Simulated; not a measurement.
# PBE/STO-3G run of CH2N2 (cyanamide)

What is the electronic atomisation energy of CH2N2 (cyanamide) at PBE/STO-3G? 

Program for the calculation: unnamed code.

41 further runs of the same task are left out: 1 that didn't finish, 40 set aside as unsound or not needed.

## Step 1: The system as given

CH2N2 has 5 atoms, charge 0, and is taken as a singlet. SMILES: `N#CN`. The coordinates come from a PBE0-D4/def2-TZVP relaxation.

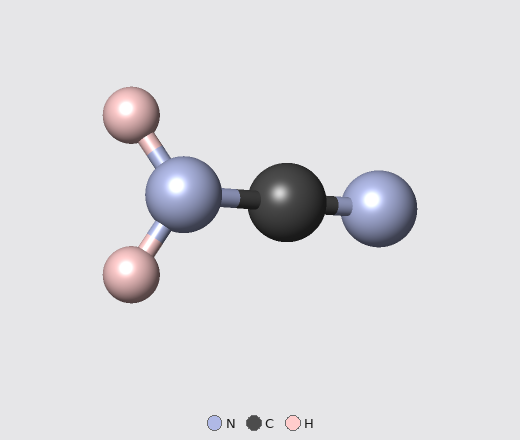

Viewed from a chosen angle; nitrogen light blue, carbon dark grey, hydrogen pink.

## Step 2: The energy at PBE/STO-3G

The input, job.yaml:

```yaml
crystal:
  periodic: [false, false, false]
  atoms:
    - {symbol: "N", position_ang: [0.447810, -1.270520, 1.345510]}
    - {symbol: C, position_ang: [0.216740, -0.523780, 0.496350]}
    - {symbol: "N", position_ang: [-0.007960, 0.313840, -0.518670]}
    - {symbol: H, position_ang: [-0.900000, 0.205110, -0.976640]}
    - {symbol: H, position_ang: [0.243420, 1.275350, -0.346570]}
basis:
  gaussian: {orbitals: STO-3G}
hamiltonian: {xc: pbe}
accuracy: high
```

On the command line:

```sh
$ dft run job.yaml --threads 1 --pin off --max-ram 3480MiB --events-out events.jsonl --progress --plain --runs-dir runs
```

Output:

```text
Warning: RAYON_NUM_THREADS=1 ignored (pool sized by the plan → 1); use --threads N
Functional definition: PBE
  name "PBE"
  parameter kappa = 0.804
  parameter beta = 0.06672455060314922
  exchange = pbe_x(kappa = kappa, mu = beta*pi^2/3)
  correlation = pbe_c(beta = beta)
298 factors; integrals over basis functions are off by at most 1.6e-8 eV
mean field evaluation 1: about -3987.6520 eV, gradient 3.3e1 eV
mean field evaluation 2: about -3965.6400 eV, gradient 9.3e1 eV
mean field evaluation 4: about -3990.6374 eV, gradient 2.6e0 eV
mean field evaluation 8: about -3990.5819 eV, gradient 1.4e-1 eV
mean field evaluation 16: about -3990.5820 eV, gradient 4.2e-7 eV
mean field -3990.58199236 eV, -146.6511833057 hartree, gradient 1.4e-8 eV, S^2 0.000000; 0 other end points of the search recorded, 0 dependent functions left out
reference -3990.58199394 eV, -146.6511833636 hartree; 11, 11 occupied and 6, 6 virtual orbitals, 298 factors
Total energy: -3990.58199394 eV, -146.6511833636 hartree
```

It took 0.91 s on 1 thread of Arm Neoverse V1, shared host.

## Step 3: The C atom

The input, input.yaml:

```yaml
crystal:
  periodic: [false, false, false]
  atoms:
    - {symbol: C, position_ang: [0.000000, 0.000000, 0.000000]}
basis:
  gaussian: {orbitals: STO-3G}
magnetization: {spin_polarized: true, initial_magnetization: 2}
hamiltonian: {xc: {name: PBE}}
accuracy: high
```

On the command line:

```sh
$ dft run input.yaml --threads 1 --pin off --max-ram 3480MiB --events-out events.jsonl --progress --plain --runs-dir runs
```

Output, shortened:

```text
Warning: RAYON_NUM_THREADS=1 ignored (pool sized by the plan → 1); use --threads N
[... 6 set-up lines as earlier in the session ...]
15 factors; integrals over basis functions are off by at most 9.8e-10 eV
mean field evaluation 1: about -1014.6260 eV, gradient 1.7e-12 eV
mean field evaluation 2: about -1014.6263 eV, gradient 7.8e-12 eV
mean field evaluation 4: about -1014.6261 eV, gradient 0.0e0 eV
mean field evaluation 8: about -1014.6262 eV, gradient 9.5e-2 eV
mean field evaluation 16: about -1014.6260 eV, gradient 8.4e-8 eV
mean field -1014.62632258 eV, -37.2868296162 hartree, gradient 1.5e-23 eV, S^2 2.000000; 5 other end points of the search recorded, 0 dependent functions left out
reference -1014.62632341 eV, -37.2868296468 hartree; 4, 2 occupied and 1, 3 virtual orbitals, 15 factors
Total energy: -1014.62632341 eV, -37.2868296468 hartree
```

It took 0.38 s on 1 thread of Arm Neoverse V1, shared host.

## Step 4: The H atom

The input, molecule.yaml:

```yaml
basis:
  gaussian:
    orbitals: STO-3G
crystal:
  periodic: [false, false, false]
  atoms:
    - symbol: H
      position_ang: [0.000000, 0.000000, 0.000000]
accuracy: high
magnetization:
  spin_polarized: true
  initial_magnetization: 1
hamiltonian:
  xc: pbe
```

Run the same way, it converges to -0.46438 Eh (log not shown).

## Step 5: The N atom

The input, run.yaml:

```yaml
crystal:
  periodic: [false, false, false]
  atoms:
    - {symbol: N, position_ang: [0.000000, 0.000000, 0.000000]}
basis:
  gaussian:
    orbitals: STO-3G
magnetization:
  spin_polarized: true
  initial_magnetization: 3
accuracy: high
hamiltonian:
  xc: pbe
```

On the command line:

```sh
$ dft run run.yaml --threads 1 --pin off --max-ram 3480MiB --events-out events.jsonl --progress --plain --runs-dir runs
```

Output, shortened:

```text
Warning: RAYON_NUM_THREADS=1 ignored (pool sized by the plan → 1); use --threads N
[... 6 set-up lines as earlier in the session ...]
15 factors; integrals over basis functions are off by at most 1.1e-9 eV
mean field evaluation 1: about -1464.3723 eV, gradient 5.8e-10 eV
mean field evaluation 2: about -1464.3726 eV, gradient 2.1e-9 eV
mean field -1464.37256364 eV, -53.8146991264 hartree, gradient 0.0e0 eV, S^2 3.750000; 0 other end points of the search recorded, 0 dependent functions left out
reference -1464.37256451 eV, -53.8146991582 hartree; 5, 2 occupied and 0, 3 virtual orbitals, 15 factors
Total energy: -1464.37256451 eV, -53.8146991582 hartree
```

Wall time 0.16 s (1 thread of Arm Neoverse V1, shared host).

## Step 6: Results

Level: PBE/STO-3G.

| quantity | value |
| --- | --- |
| molecule: total energy | -146.65118 Eh |
| C atom: total energy | -37.28683 Eh |
| C atom: ⟨S²⟩ | 2.000 |
| H atom: total energy | -0.46438 Eh |
| H atom: ⟨S²⟩ | 0.750 |
| N atom: total energy | -53.81470 Eh |
| N atom: ⟨S²⟩ | 3.750 |
| electronic atomisation energy | 21.938 eV |

**Reading.** Taking the molecule apart into free atoms costs 21.94 eV (2117 kJ/mol), before zero-point energy and without spin-orbit coupling. In a minimal basis such a difference can be off by several eV, whatever the method.
